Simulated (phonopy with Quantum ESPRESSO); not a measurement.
# Atomic motion in the optical modes of WSe₂

A single layer of WSe₂ with a hexagonal cell, 3.3 Å from its lowest to its highest nuclei; a = 3.277 Å in the plane. Drawn are two of the zone-centre modes. The arrows give direction and relative size of each atom's displacement. Modes computed with PBEsol in Quantum ESPRESSO and phonopy from the forces in 1 × 1 × 1 supercells with displaced atoms (9 × 9 × 1 k-points for the unit cell).

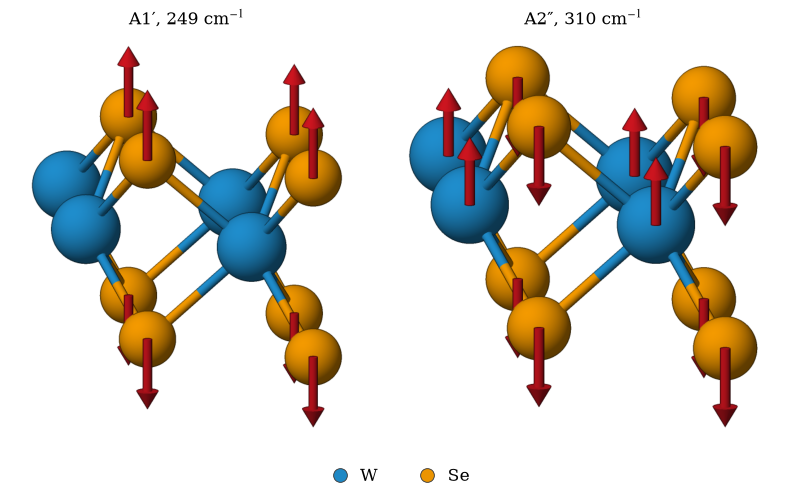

The A1′ mode at 249 cm⁻¹: only Se atoms move. The A2″ mode at 310 cm⁻¹: Se has 54 % of the kinetic energy.

Run time: 47 s on 8 threads of Arm Neoverse V2, shared host (Quantum ESPRESSO, forces on displaced supercells, PBEsol+D2, WSe2, 3 atoms, k-mesh 9×9×1, supercell 1×1×1).

[This study's Quantum ESPRESSO runs used version 7.5.]
